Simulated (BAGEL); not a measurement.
# CH3S2 (methyldithio radical) at UHF/def2-SVPD (density fitting with qzvpp-jkfit)

Aim: the vertical ionisation energy of CH3S2 (methyldithio radical) at UHF/def2-SVPD (density fitting with qzvpp-jkfit), from 2 runs. 

Program for the calculation: BAGEL 1.2.2.

11 further runs of the same task are left out: 11 set aside as unsound or not needed.

## (1) The system as given

CH3S2 has 6 atoms, charge 0, and is taken as a doublet. As SMILES, `CS[S]`. Geometry: relaxed at PBE0-D4/def2-TZVP.

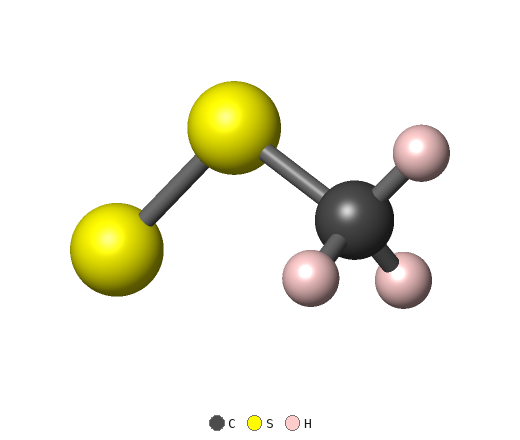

Viewed from a chosen angle; carbon dark grey, sulfur yellow, hydrogen pink.

## (2) The energy at UHF/def2-SVPD (density fitting with qzvpp-jkfit)

Contents of calc.json:

```json
{ "bagel" : [

{
  "title" : "molecule",
  "basis" : "def2-svpd.json",
  "df_basis" : "qzvpp-jkfit",
  "angstrom" : "true",
  "geometry" : [
    { "atom" : "C", "xyz" : [   -0.338500,    0.445000,   -0.186900 ] },
    { "atom" : "S", "xyz" : [    0.027700,   -0.841400,    1.023300 ] },
    { "atom" : "S", "xyz" : [    1.608000,   -1.765400,    0.369700 ] },
    { "atom" : "H", "xyz" : [   -1.223700,    0.978400,    0.164800 ] },
    { "atom" : "H", "xyz" : [    0.505800,    1.129500,   -0.260400 ] },
    { "atom" : "H", "xyz" : [   -0.537100,   -0.010200,   -1.156500 ] }
  ]
},
{ "title" : "uhf", "nopen" : 1 },
{ "title" : "print", "file" : "orbitals.molden", "orbitals" : "true" }

]}
```

The basis set def2-SVPD is read from a file made from the Basis Set Exchange's data (not shown).

Launch:

```console
BAGEL_NUM_THREADS=1 BAGEL calc.json > calc.out
```

Standard output:

```text
* using 1 threads per process

  ===============================================================
  ===============================================================

  *** Geometry ***

  { "atom" : "C", "xyz" : [     -0.639672,      0.840928,     -0.353190 ] },
  { "atom" : "S", "xyz" : [      0.052345,     -1.590016,      1.933757 ] },
  { "atom" : "S", "xyz" : [      3.038680,     -3.336123,      0.698632 ] },
  { "atom" : "H", "xyz" : [     -2.312458,      1.848908,      0.311427 ] },
  { "atom" : "H", "xyz" : [      0.955823,      2.134446,     -0.492085 ] },
  { "atom" : "H", "xyz" : [     -1.014972,     -0.019275,     -2.185468 ] },

  Number of auxiliary basis functions:      385

  Since a DF basis is specified, we compute 2- and 3-index integrals:
    o Being stored without compression. Storage requirement is 0.030 GB

  Number of basis functions:       98
  Number of electrons      :       41

    * METHOD: MOLECULE                             0.23

  *** Open-shell HF ***

  === Nuclear Repulsion ===
   142.5586837129

      * DIIS with orbital gradients will be used.

  === UHF iteration (def2-svpd.json) ===
      0       -834.29843285          0.02133419           0.13
      1       -834.37476698          0.00997466           0.13
      2       -834.38718312          0.00425063           0.13
      3       -834.39056103          0.00132280           0.15
      4       -834.39179158          0.00059561           0.17
      5       -834.39229105          0.00048992           0.18
      6       -834.39291118          0.00022980           0.17
      7       -834.39306311          0.00009200           0.18
      8       -834.39308173          0.00003497           0.19
      9       -834.39308451          0.00001070           0.19
     10       -834.39308488          0.00000333           0.22
     11       -834.39308494          0.00000143           0.15
     12       -834.39308496          0.00000070           0.14
     13       -834.39308497          0.00000040           0.16
     14       -834.39308497          0.00000028           0.17
     15       -834.39308497          0.00000018           0.16
     16       -834.39308497          0.00000011           0.14
     17       -834.39308497          0.00000004           0.21
     18       -834.39308497          0.00000002           0.23
     19       -834.39308497          0.00000001           0.17
     20       -834.39308497          0.00000001           0.16
    * SCF iteration converged.

    * S^2 (UHF) is 0.7700

    * Permanent dipole moment:
           (    0.473978,    -0.718492,     0.364389) a.u.

    * METHOD: UHF                                  3.69

    * METHOD: PRINT                                0.03

  ===============================================================
```

It took 5.7 s on 1 thread of Intel Xeon Platinum 8488C (Sapphire Rapids), shared host; peak memory 0.1 GiB.

## (3) The singlet cation, same level

Contents of input.json:

```json
{ "bagel": [

{
  "title": "molecule",
  "basis": "def2-svpd.json",
  "df_basis": "qzvpp-jkfit",
  "angstrom": "true",
  "geometry": [
    { "atom": "C", "xyz": [      -0.338500,       0.445000,      -0.186900 ] },
    { "atom": "S", "xyz": [       0.027700,      -0.841400,       1.023300 ] },
    { "atom": "S", "xyz": [       1.608000,      -1.765400,       0.369700 ] },
    { "atom": "H", "xyz": [      -1.223700,       0.978400,       0.164800 ] },
    { "atom": "H", "xyz": [       0.505800,       1.129500,      -0.260400 ] },
    { "atom": "H", "xyz": [      -0.537100,      -0.010200,      -1.156500 ] }
  ]
},

{
  "title": "hf",
  "charge": 1
},

{
  "title": "print",
  "file": "orbitals.molden",
  "orbitals": "true"
}

]}
```

The basis set def2-SVPD is read from a file made from the Basis Set Exchange's data (not shown).

Launch:

```console
BAGEL_NUM_THREADS=1 BAGEL input.json > input.out
```

Standard output:

```text
* using 1 threads per process

  ===============================================================
  ===============================================================

  *** Geometry ***

  { "atom" : "C", "xyz" : [     -0.639672,      0.840928,     -0.353190 ] },
  { "atom" : "S", "xyz" : [      0.052345,     -1.590016,      1.933757 ] },
  { "atom" : "S", "xyz" : [      3.038680,     -3.336123,      0.698632 ] },
  { "atom" : "H", "xyz" : [     -2.312458,      1.848908,      0.311427 ] },
  { "atom" : "H", "xyz" : [      0.955823,      2.134446,     -0.492085 ] },
  { "atom" : "H", "xyz" : [     -1.014972,     -0.019275,     -2.185468 ] },

  Number of auxiliary basis functions:      385

  Since a DF basis is specified, we compute 2- and 3-index integrals:
    o Being stored without compression. Storage requirement is 0.030 GB

  Number of basis functions:       98
  Number of electrons      :       41

    * METHOD: MOLECULE                             0.17

  *** RHF ***

  === Nuclear Repulsion ===
   142.5586837129

      * DIIS with orbital gradients will be used.

  === RHF iteration (def2-svpd.json) ===
      0       -833.96485034          0.01194444           0.08
      1       -834.04587740          0.00613456           0.08
      2       -834.06456667          0.00178508           0.09
      3       -834.06741221          0.00089930           0.08
      4       -834.06803405          0.00024377           0.09
      5       -834.06817764          0.00010793           0.08
      6       -834.06821235          0.00005150           0.06
      7       -834.06822106          0.00002096           0.10
      8       -834.06822247          0.00000564           0.08
      9       -834.06822254          0.00000180           0.08
     10       -834.06822254          0.00000082           0.08
     11       -834.06822254          0.00000026           0.08
     12       -834.06822254          0.00000012           0.08
     13       -834.06822254          0.00000007           0.07
     14       -834.06822254          0.00000003           0.06
     15       -834.06822254          0.00000002           0.06
     16       -834.06822254          0.00000001           0.06
    * SCF iteration converged.

    * Permanent dipole moment:
           (    0.270898,    -0.487468,     0.305959) a.u.

    * METHOD: HF                                   1.51

    * METHOD: PRINT                                0.02

  ===============================================================
```

Wall time 2.9 s (1 thread of Intel Xeon Platinum 8488C (Sapphire Rapids), shared host); peak memory 0.1 GiB.

## (4) What came out

At UHF/def2-SVPD (density fitting with qzvpp-jkfit):

| quantity | value |
| --- | --- |
| doublet CH3S2: total energy | -834.39308 Eh |
| doublet CH3S2: dipole moment | 2.38 D |
| doublet CH3S2: ⟨S²⟩ | 0.770 |
| singlet cation: total energy | -834.06822 Eh |
| singlet cation: HOMO energy | -17.04 eV |
| singlet cation: LUMO energy | -7.84 eV |
| singlet cation: HOMO–LUMO gap | 9.20 eV |
| vertical ionisation energy (to the singlet cation) | 8.840 eV |

In words: The vertical ionisation energy comes to 8.84 eV (853 kJ/mol). Only the singlet of the ionised species was computed; a triplet could lie lower.
